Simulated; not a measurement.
# 1T-CaF2 monolayer in a perpendicular field

Wanted: the out-of-plane response of the 1T-CaF2 monolayer. A positive field points along +c.

Main program and level: unnamed code; plane-wave DFT, LDA, built-in PAW, in the first sound run; inputs show where later runs differ.

## Step 1: Starting point

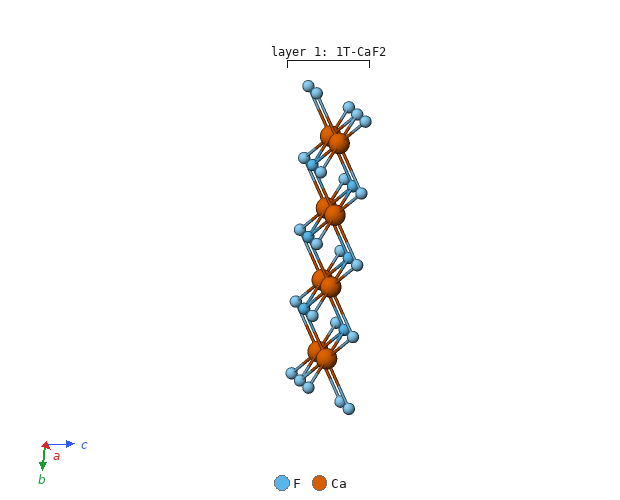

The cell as given, from the side, with the c axis across the page (fluorine blue, calcium orange). 1×3×1 cells are drawn. Some periodic images of atoms are drawn too.

The cell holds 3 atoms: 2 F and 1 Ca. Cell: a = 3.580 Å, b = 3.580 Å, c = 34.638 Å, α = 90.0°, β = 90.0°, γ = 120.0°. Vacuum lies along c.

## Step 2: Relaxation

The starting cell is a guess, so the in-plane lattice and the atoms are relaxed first, with the slab cut off from its images along the normal.

The input, input.yaml:

```yaml
crystal:
  lattice:
    - [3.58, 0.0, 0.0]
    - [-1.79, 3.1003709455, 0.0]
    - [0.0, 0.0, 34.6379452315]
  atoms:
    - { symbol: F, position: [0.6666666667, 0.3333333333, 0.4734691937] }
    - { symbol: Ca, position: [0.0, 0.0, 0.5] }
    - { symbol: F, position: [0.3333333333, 0.6666666667, 0.5265308063] }
  periodic: [true, true, false]
kpoints:
  mp_grid: { grid: [12, 12, 1] }
hamiltonian:
  xc: lda
scf:
  occupations: { method: fermi_dirac, width: 0.05 }
  convergence: { dr2_threshold: 1.0e-09 }
relax:
  f_tol: 0.004
  max_steps: 90
  cell: {}
output:
  write_potential: true
  write_density: true
  volumetric_format: npy
```

The run is started by

```sh
> dft run input.yaml --threads 2 --pin off --max-ram 3072MiB --backend cpu --events-out ev --progress --plain --runs-dir out
```

Numbers of over 12 decimals in the logs are rounded to 6 here.

The log of the run:

```text
Warning: relax.cell: scf.convergence.dr2_threshold = 1e-9 eV is looser than the 2.14076305923e-10 eV advised for a relaxation that steers and ends on the stress (1e-10 eV for each atom of the cell: 3, times the square of relax.cell.stress_2d_tol = 0.05 N/m over 11.8 Å (the atoms' height at the walk's start and 5 Å past either face), 4.224e-2 GPa, over a crystal's default 0.05). What an SCF threshold leaves in a stress goes as its square root, and in the free energy as the threshold itself, and one threshold admits the most on a small cell: [figures from the program's tests cut] Set scf.convergence.dr2_threshold to 2.14076305923e-10 eV or tighter. [rest of the remark cut]
Engine: dft, aarch64-unknown-linux-gnu
Pseudopotentials: kind: paw
Pseudopotential: F, paw, valence charge 7, recommended cutoff 420 eV (normal), F.paw
Pseudopotential: Ca, paw, valence charge 10, recommended cutoff 420 eV (normal), Ca.paw
Functional definition: SPW92
  exchange = slater_x
  correlation = pw_c
Crystal: 3 atoms, lattice volume = 384.458 Å³
Basis set: ecut = 420 eV, 7405 PW (Γ)
Bands: 16, of which v1, the nominal top of the filled ones, is band 12 counted from 1 (11 counted from 0)
Symmetry: 12 space group operations
Space group: P-3m1 (ITA 164), of the structure as read, at distance tolerance 7.3e-5 Å
k-points: 19 of 144
Non-local potential: F, projectors of the file, l = 0: 2, l = 1: 2, l = 2: 1
Non-local potential: Ca, projectors of the file, l = 0: 3, l = 1: 2, l = 2: 2
PAW form: soft (Blöchl's): semilocal exchange-correlation on the pseudo side does not see the compensation charge
PAW frozen core: F, regenerated for the run's functional, and the local potential with it (the file was generated under x = pbe(κ = 0.804, μ = 0.219515), c = pbe(β = 0.066725))
PAW frozen core: Ca, regenerated for the run's functional, and the local potential with it (the file was generated under x = pbe(κ = 0.804, μ = 0.219515), c = pbe(β = 0.066725))
PAW one-centre angular grid: F, 110 points (default); XC on 64 Gauss nodes
PAW one-centre angular grid: Ca, 110 points (default); XC on 64 Gauss nodes
Initial density: superposition of atomic densities (neutral atoms: chi_scale 0, normalization atom), corrected by the library's trained network
Initial wavefunctions: pseudopotential atomic-orbital guess
Functional: x = slater, c = lda
SCF iter   1: F=—  HF=-3365.974523 eV  |F-HF|=—  |Δ(HF+E_count)|=         —  Δρ=5.19e-3  dr2=7.41e-2  ethr=1.77e-3  ⟨swp⟩=15.4  Hψ=3295  notcnv=0
preconditioner: auto → Resta (q_TF=auto, 1.718 Å⁻¹)  ε∞=1.3  [insulator: Δε(μ)=6.903 eV  Ē_g=17.444 eV  σ=0.050 eV  W_gap=1.00  n_scr=18 (ndim 8)  ℏωp=8.9 eV  f_vac=0.861  D(μ)=0.00/eV (n_scr^D=0)  ε∞_Penn≈1.3  vacuum switching on, ρ_ref=2.2e-2 e/Å³]
SCF iter   2: F=—  HF=-3365.954000 eV  |F-HF|=—  |Δ(HF+E_count)|=   2.05e-2  Δρ=2.40e-3  dr2=9.81e-3  ethr=3.09e-4  ⟨swp⟩=3.2  Hψ=781  notcnv=0
SCF iter   3: F=—  HF=-3365.951150 eV  |F-HF|=—  |Δ(HF+E_count)|=   2.85e-3  Δρ=6.29e-4  dr2=1.11e-3  ethr=4.09e-5  ⟨swp⟩=3.2  Hψ=720  notcnv=0
SCF iter   4: F=—  HF=-3365.951173 eV  |F-HF|=—  |Δ(HF+E_count)|=   2.35e-5  Δρ=1.95e-4  dr2=6.12e-5  ethr=4.61e-6  ⟨swp⟩=2.5  Hψ=544  notcnv=0
SCF iter   5: F=—  HF=-3365.951200 eV  |F-HF|=—  |Δ(HF+E_count)|=   2.71e-5  Δρ=3.22e-5  dr2=1.88e-6  ethr=2.55e-7  ⟨swp⟩=3.5  Hψ=710  notcnv=0
SCF iter   6: F=—  HF=-3365.951249 eV  |F-HF|=—  |Δ(HF+E_count)|=   4.86e-5  Δρ=2.96e-6  dr2=1.94e-8  ethr=7.82e-9  ⟨swp⟩=3.1  Hψ=608  notcnv=0
SCF iter   7: F=—  HF=-3365.951249 eV  |F-HF|=—  |Δ(HF+E_count)|=   2.63e-8  Δρ=6.22e-7  dr2=1.01e-9  ethr=4.17e-12  ⟨swp⟩=11.2  Hψ=2308  notcnv=0
SCF iter   8: F=-3365.951249 eV  HF=-3365.951249 eV  |F-HF|=3.96e-11  |Δ(HF+E_count)|=  1.62e-10  Δρ=7.35e-8  dr2=8.56e-12  ethr=4.17e-12  ⟨swp⟩=8.8  Hψ=1795  notcnv=0
SCF 1 converged in 8 iterations: F = -3365.951249 eV  dr2 = 8.56e-12
  greatest PAW one-centre occupation: 0.996 electrons in one spin orbital (limit 2), on the Ca atom at site 1 (counted from 0), in its partial waves of l = 0
relax step   1: F+E_penalty+E_count = -3365.95124903 eV  Δ(F+E_penalty+E_count) = +0.000e0 eV  max|allowed force component| = 1.916e-1 eV/Å  Δτ_max = 0.0000 Å  P = -1.832 N/m  Ω = 384.458 Å³  fix = [c, alpha, beta]  reactions: c +0.000 N/m  (8 SCF iters, accepted)
Crystal: 3 atoms, lattice volume = 377.803 Å³
Basis set: ecut = 420 eV, 7309 PW (Γ)
Initial density: handed on by an earlier stage of this run
Initial wavefunctions: those handed on with the density
iter 1 solved again at ethr=1.35e-5 eV; its pass at ethr=3.10e-3 eV (dr2=3.24e-3 eV) is discarded
SCF iter   1: F=—  HF=-3365.974539 eV  |F-HF|=—  |Δ(HF+E_count)|=         —  Δρ=7.54e-4  dr2=3.47e-3  ethr=1.35e-5  ⟨swp⟩=2.0  Hψ=2349  notcnv=0
preconditioner: auto → Resta (q_TF=auto, 1.723 Å⁻¹)  ε∞=1.3  [insulator: Δε(μ)=7.248 eV  Ē_g=17.726 eV  σ=0.050 eV  W_gap=1.00  n_scr=18 (ndim 8)  ℏωp=9.0 eV  f_vac=0.860  D(μ)=0.00/eV (n_scr^D=0)  ε∞_Penn≈1.3  vacuum switching on, ρ_ref=2.3e-2 e/Å³]
SCF iter   2: F=—  HF=-3365.973117 eV  |F-HF|=—  |Δ(HF+E_count)|=   1.42e-3  Δρ=2.69e-4  dr2=3.61e-4  ethr=1.35e-5  ⟨swp⟩=2.2  Hψ=480  notcnv=0
SCF iter   3: F=—  HF=-3365.973020 eV  |F-HF|=—  |Δ(HF+E_count)|=   9.68e-5  Δρ=2.12e-4  dr2=1.21e-4  ethr=1.51e-6  ⟨swp⟩=3.3  Hψ=624  notcnv=0
SCF iter   4: F=—  HF=-3365.972989 eV  |F-HF|=—  |Δ(HF+E_count)|=   3.14e-5  Δρ=4.09e-5  dr2=3.92e-6  ethr=5.05e-7  ⟨swp⟩=2.6  Hψ=498  notcnv=0
SCF iter   5: F=—  HF=-3365.972989 eV  |F-HF|=—  |Δ(HF+E_count)|=   4.52e-7  Δρ=5.79e-6  dr2=8.34e-8  ethr=1.63e-8  ⟨swp⟩=3.0  Hψ=641  notcnv=0
SCF iter   6: F=—  HF=-3365.973032 eV  |F-HF|=—  |Δ(HF+E_count)|=   4.36e-5  Δρ=2.27e-6  dr2=1.00e-8  ethr=3.48e-10  ⟨swp⟩=2.9  Hψ=614  notcnv=0
SCF iter   7: F=-3365.973032 eV  HF=-3365.973032 eV  |F-HF|=3.47e-10  |Δ(HF+E_count)|=   4.36e-9  Δρ=4.93e-7  dr2=4.66e-10  ethr=4.17e-12  ⟨swp⟩=8.9  Hψ=2499  notcnv=0
SCF 2 converged in 7 iterations: F = -3365.973032 eV  dr2 = 4.66e-10
relax step   2: F+E_penalty+E_count = -3365.97303218 eV  Δ(F+E_penalty+E_count) = -2.178e-2 eV  max|allowed force component| = 2.001e-2 eV/Å  Δτ_max = 0.0118 Å  P = -0.757 N/m  Ω = 377.803 Å³  energy of the carried Pulay correction = +3.615e-3 eV  fix = [c, alpha, beta]  reactions: c -0.000 N/m  (7 SCF iters, accepted)
Crystal: 3 atoms, lattice volume = 370.895 Å³
Basis set: ecut = 420 eV, 7189 PW (Γ)
iter 1 solved again at ethr=3.30e-6 eV; its pass at ethr=3.10e-3 eV (dr2=7.91e-4 eV) is discarded
SCF iter   1: F=—  HF=-3365.981577 eV  |F-HF|=—  |Δ(HF+E_count)|=         —  Δρ=4.89e-4  dr2=8.81e-4  ethr=3.30e-6  ⟨swp⟩=3.3  Hψ=2571  notcnv=0
preconditioner: auto → Resta (q_TF=auto, 1.729 Å⁻¹)  ε∞=1.3  [insulator: Δε(μ)=7.311 eV  Ē_g=17.790 eV  σ=0.050 eV  W_gap=1.00  n_scr=18 (ndim 8)  ℏωp=9.0 eV  f_vac=0.859  D(μ)=0.00/eV (n_scr^D=0)  ε∞_Penn≈1.3  vacuum switching on, ρ_ref=2.3e-2 e/Å³]
SCF iter   2: F=—  HF=-3365.981438 eV  |F-HF|=—  |Δ(HF+E_count)|=   1.39e-4  Δρ=2.97e-4  dr2=1.89e-4  ethr=3.30e-6  ⟨swp⟩=2.0  Hψ=517  notcnv=0
SCF iter   3: F=—  HF=-3365.981410 eV  |F-HF|=—  |Δ(HF+E_count)|=   2.81e-5  Δρ=1.02e-4  dr2=4.14e-5  ethr=7.88e-7  ⟨swp⟩=3.3  Hψ=604  notcnv=0
SCF iter   4: F=—  HF=-3365.981411 eV  |F-HF|=—  |Δ(HF+E_count)|=   1.74e-6  Δρ=4.15e-5  dr2=7.52e-6  ethr=1.72e-7  ⟨swp⟩=2.2  Hψ=402  notcnv=0
SCF iter   5: F=—  HF=-3365.981416 eV  |F-HF|=—  |Δ(HF+E_count)|=   4.92e-6  Δρ=8.02e-6  dr2=2.72e-7  ethr=3.13e-8  ⟨swp⟩=2.6  Hψ=533  notcnv=0
SCF iter   6: F=—  HF=-3365.981457 eV  |F-HF|=—  |Δ(HF+E_count)|=   4.10e-5  Δρ=2.63e-6  dr2=2.09e-8  ethr=1.13e-9  ⟨swp⟩=2.5  Hψ=511  notcnv=0
SCF iter   7: F=-3365.981457 eV  HF=-3365.981457 eV  |F-HF|=3.78e-10  |Δ(HF+E_count)|=   3.91e-9  Δρ=4.58e-7  dr2=4.44e-10  ethr=4.17e-12  ⟨swp⟩=9.3  Hψ=2546  notcnv=0
SCF 3 converged in 7 iterations: F = -3365.981457 eV  dr2 = 4.44e-10
relax step   3: F+E_penalty+E_count = -3365.98145727 eV  Δ(F+E_penalty+E_count) = -8.425e-3 eV  max|allowed force component| = 1.675e-2 eV/Å  Δτ_max = 0.0121 Å  P = +0.017 N/m  Ω = 370.895 Å³  energy of the carried Pulay correction = +7.436e-3 eV  fix = [c, alpha, beta]  reactions: c +0.000 N/m  (7 SCF iters, accepted)
[...]
relax step   4: F+E_penalty+E_count = -3365.98168982 eV  Δ(F+E_penalty+E_count) = -2.326e-4 eV  max|allowed force component| = 1.351e-3 eV/Å  Δτ_max = 0.0036 Å  P = -0.003 N/m  Ω = 370.570 Å³  energy of the carried Pulay correction = +7.617e-3 eV  fix = [c, alpha, beta]  reactions: c -0.000 N/m  (6 SCF iters, accepted)
[...]
relax step   5: F+E_penalty+E_count = -3365.97577074 eV  Δ(F+E_penalty+E_count) = +5.919e-3 eV  max|allowed force component| = 1.629e-3 eV/Å  Δτ_max = 0.0000 Å  P = -0.133 N/m  Ω = 370.570 Å³  fix = [c, alpha, beta]  reactions: c -0.000 N/m  stress off target by 1.33e-1 N/m on what of the cell is left free  SCF on the basis re-selected at this cell (its energy is not comparable with the rows above)  (5 SCF iters)
[...]
relax step   6: F+E_penalty+E_count = -3365.97656704 eV  Δ(F+E_penalty+E_count) = -7.963e-4 eV  max|allowed force component| = 5.520e-4 eV/Å  Δτ_max = 0.0027 Å  P = -0.011 N/m  Ω = 369.395 Å³  energy of the carried Pulay correction = +6.458e-4 eV  fix = [c, alpha, beta]  reactions: c -0.000 N/m  (6 SCF iters, accepted)
iter 1 solved again at ethr=6.46e-6 eV; its pass at ethr=3.10e-3 eV (dr2=1.55e-3 eV) is discarded
SCF iter   1: F=—  HF=-3365.975859 eV  |F-HF|=—  |Δ(HF+E_count)|=         —  Δρ=1.46e-5  dr2=1.23e-7  ethr=6.46e-6  ⟨swp⟩=3.7  Hψ=4340  notcnv=0
eigensolver tolerance schedule: the retry pair's looser diagonalisation over-reported the residual by 12658.22 of it (diagonalisation noise at an unbounded share of the residual, at the tolerance the schedule requests for it); recorded, not acted on — ethr = c·dr2/N_el stays at c = 1.0e-1
preconditioner: auto → Resta (q_TF=auto, 1.730 Å⁻¹)  ε∞=1.3  [insulator: Δε(μ)=7.333 eV  Ē_g=17.805 eV  σ=0.050 eV  W_gap=1.00  n_scr=18 (ndim 8)  ℏωp=9.1 eV  f_vac=0.860  D(μ)=0.00/eV (n_scr^D=0)  ε∞_Penn≈1.3  vacuum switching on, ρ_ref=2.3e-2 e/Å³]
SCF iter   2: F=—  HF=-3365.975905 eV  |F-HF|=—  |Δ(HF+E_count)|=   4.62e-5  Δρ=6.35e-6  dr2=5.33e-8  ethr=5.10e-10  ⟨swp⟩=5.1  Hψ=1026  notcnv=0
SCF iter   3: F=—  HF=-3365.975905 eV  |F-HF|=—  |Δ(HF+E_count)|=   5.69e-9  Δρ=3.60e-6  dr2=7.88e-9  ethr=2.22e-10  ⟨swp⟩=2.5  Hψ=481  notcnv=0
SCF iter   4: F=-3365.975905 eV  HF=-3365.975905 eV  |F-HF|=5.96e-11  |Δ(HF+E_count)|=  8.84e-10  Δρ=2.40e-7  dr2=5.40e-11  ethr=4.17e-12  ⟨swp⟩=19.6  Hψ=3176  notcnv=0
SCF 7 converged in 4 iterations: F = -3365.975905 eV  dr2 = 5.40e-11
relax step   7: F+E_penalty+E_count = -3365.97590513 eV  Δ(F+E_penalty+E_count) = +6.619e-4 eV  max|allowed force component| = 5.319e-4 eV/Å  Δτ_max = 0.0000 Å  P = -0.019 N/m  Ω = 369.395 Å³  fix = [c, alpha, beta]  reactions: c -0.000 N/m  stress off target by 1.91e-2 N/m on what of the cell is left free  SCF on the basis re-selected at this cell (its energy is not comparable with the rows above)  (4 SCF iters)
basis re-selected at this cell: Δ(F+E_penalty+E_count) = +6.619e-4 eV, ΔP = -0.008 N/m vs the last step (what re-selecting the basis moved, of the pressure what is left beyond the Pulay correction that the steps carried, after the strain that the cell walked since its last selection, with what the two solves' SCF thresholds leave and, on support functions, any second-order correction that the steps lacked; it is no m [...]
WARN: The output density's exchange-correlation potential varies sharply where the density is thin. Do not read a vacuum level from v_tot or v_xc, or from such a field of the output density. On a cell that repeats whose density bears no net charge and no dipole along the vacuum's axis use v_es (v_loc + v_h of the components); under efield.dipole_correction with no amplitude use v_es + v_field, which holds any externa [...]
SCF converged after 4 iterations
Free energy (F): -3365.975905 eV
Harris-Foulkes:  -3365.975905 eV  (|F-HF|=5.96e-11)
Internal energy: -3365.975905 eV  (E = F + TS)
E sigma→0 (E₀):  -3365.975905 eV
Fermi energy:    -5.435583 eV
--- Per-component energies (eV) ---
  E_band       = -472.469463
  E_kinetic    = 691.144658
  E_local      = -39496.070116  (includes V_loc(G=0)·N_el)
  E_nonlocal   = 218.471263
  E_hartree    = 19344.123631
  E_xc         = -292.754007
  E_vxc        = -373.981570  (∫ρ·V_xc dr)
  E_paw        = -1191.556052  (= ΣΔE_a)
  E_vpaw       = -200.285157  (= ΣTr[D̂ρ^β])
  E_aug_tail   = 0.004035  (compensation charges beyond the density's cutoff)
  E_ewald      = 17360.151013
  E_core_change = 0.509669  (= ΣΔE_core)
  E_smearing   = -0.000000  (= −TS)
  E_closure    = 0.000000  (closes the sum)
  Σ components = -3365.975905   (vs F -3365.975905, Δ=0.00e0)
--- Forces (eV/Å), atoms counted from 1 ---
  atom   1  F      0.00000000     0.00000000    -0.00053193
  atom   2  Ca     0.00000000    -0.00000000     0.00000000
  atom   3  F      0.00000000    -0.00000000     0.00053193
  max |Σ_I F_I| component: 6.94e-18 eV/Å
--- 2D stress c σ (N/m, compression-positive) ---
       -0.019067      -0.000000      -0.000000
        0.000000      -0.019067       0.000000
       -0.000000       0.000000      -0.000000
  P = ½ c Tr σ = -0.0191 N/m
--- Band table (eV; the first three rows and the last of 19) ---
  k-point 0: bands = [... 8 lower, -10.5060, -9.4355, -9.3361, -9.3361, -1.8602 (-1.8602°), -0.7033 (-0.7033°), 0.0559, 0.1287]
  k-point 1: bands = [... 8 lower, -10.4912, -9.4200, -9.3840, -9.3604, -1.7151 (-1.7151°), -0.6302 (-0.6302°), 0.1694, 0.2269]
  k-point 2: bands = [... 8 lower, -10.4685, -9.5635, -9.4279, -9.3056, -1.3249 (-1.3249°), -0.4379 (-0.4379°), 0.2599, 0.5067]
  k-point 18: bands = [... 8 lower, -10.3565, -9.5035, -9.5035, -9.4710, 0.0537, 0.3178, 0.3178, 2.1762]
  ° read free of the cell's end (the report's vacuum.weakly_bound_levels)
--- Relaxed structure (5 steps of the walk, 5 accepted, 2 SCFs on fresh bases) ---
  F+E_penalty+E_count = -3365.97590513 eV   max|allowed force component| = 5.319e-4 eV/Å   (the final SCF, on the basis selected at the relaxed cell)
  cell:  # Å, volume = 369.3952 Å³
    - [3.509169, 0, 0]
    - [-1.754584, 3.039029, 0]
    - [0, 0, 34.6379452315]
  atoms:
    - { symbol: F, position: [0.666667, 0.333333, 0.473279] }
    - { symbol: Ca, position: [0, 0, 0.500000] }
    - { symbol: F, position: [0.333333, 0.666667, 0.526721] }
```

The job ended after 26 s (2 threads of Arm Neoverse V1, shared host; peak memory 0.5 GiB).

Relaxation path:

```
step  energy less that of the first step (eV)  largest force component (eV/Å)  volume (Å³)
   1                                   0.0000                          0.1916       384.46
   2                                  -0.0218                          0.0200       377.80
   3                                  -0.0302                          0.0168       370.89
   4                                  -0.0304                          0.0014       370.57
  5*                                  -0.0245                          0.0016       370.57
   6                                  -0.0253                          0.0006       369.40
  7*                                  -0.0247                          0.0005       369.40
```

Relaxation steps marked * repeat the geometry before them on a plane-wave basis chosen anew for their cell, so energy and pressure can jump there.

Forces are held to the 12 operations that the run works with; a distortion that breaks them can't arise in this run.

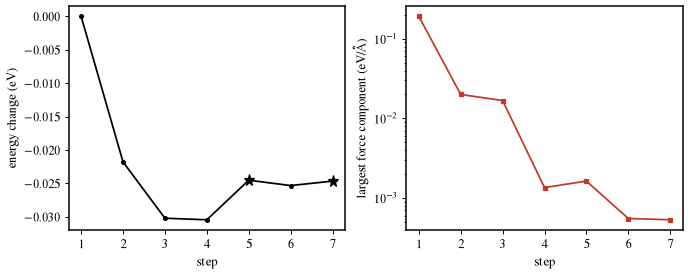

Energy and largest force along the relaxation. Stars mark steps on a basis chosen anew.

| cell as run | before | after | change |
| --- | --- | --- | --- |
| a (Å) | 3.580 | 3.509 | -2.0 % |
| b (Å) | 3.580 | 3.509 | -2.0 % |

Final coordinates:

```cif
data_structure
_symmetry_space_group_name_H-M 'P 1'
_symmetry_Int_Tables_number 1
_cell_length_a 3.5092
_cell_length_b 3.5092
_cell_length_c 34.6379
_cell_angle_alpha 90.000
_cell_angle_beta 90.000
_cell_angle_gamma 120.000
_cell_volume 369.40
loop_
_atom_site_label
_atom_site_type_symbol
_atom_site_fract_x
_atom_site_fract_y
_atom_site_fract_z
_atom_site_occupancy
F1 F 0.66667 0.33333 0.47328 1
Ca2 Ca 0.00000 0.00000 0.50000 1
F3 F 0.33333 0.66667 0.52672 1
```

Numbers from this step:

```yaml
gap_on_the_k_mesh: 7.333 eV
```

The lattice constant a goes from 3.580 to 3.509 Å.

[end of part 1 of 4]

[Logs are printed without paths, hosts, clocks, repeated set-up lines and the standing remarks that a program may print on its own settings, such as how far it seeks lower states.]

[Hosts, paths, dates, database ids (printed as entryN), source tags and the programs' standing remarks are cut or masked in the printed files.]

[Maps of the electrostatic potential energy from the program leave out the sawtooth potential of an applied field or a dipole correction, so their vacuum need not be flat; planar profiles and work functions include it.]
